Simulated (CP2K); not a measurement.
# Phosphinine: bond lengths and angles

Phosphinine (C₅H₅P), its geometry optimised with PBE in CP2K. Hydrogen atoms carry no label.

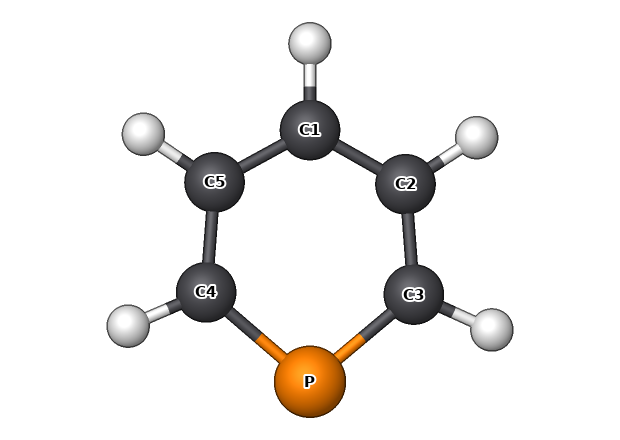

All atoms other than hydrogen lie in one plane, to within 0.01 Å. Among the bonds without hydrogen the shortest is a C–C bond with 1.395 Å, the longest a C–P bond with 1.739 Å.

| bond | length (Å) |
| --- | --- |
| C1–C2 | 1.399 |
| C1–C5 | 1.399 |
| C2–C3 | 1.395 |
| C3–P | 1.739 |
| P–C4 | 1.739 |
| C4–C5 | 1.395 |

| angle | degrees |
| --- | --- |
| C2–C1–C5 | 122.6 |
| C1–C2–C3 | 123.1 |
| C2–C3–P | 125.5 |
| C3–P–C4 | 100.2 |
| P–C4–C5 | 125.4 |
| C1–C5–C4 | 123.2 |

Measured cost: 1.8 min on 2 threads of Arm Neoverse V1, shared host (CP2K, relaxation, PBE, C5H5P, 11 atoms, basis TZV2P-MOLOPT).
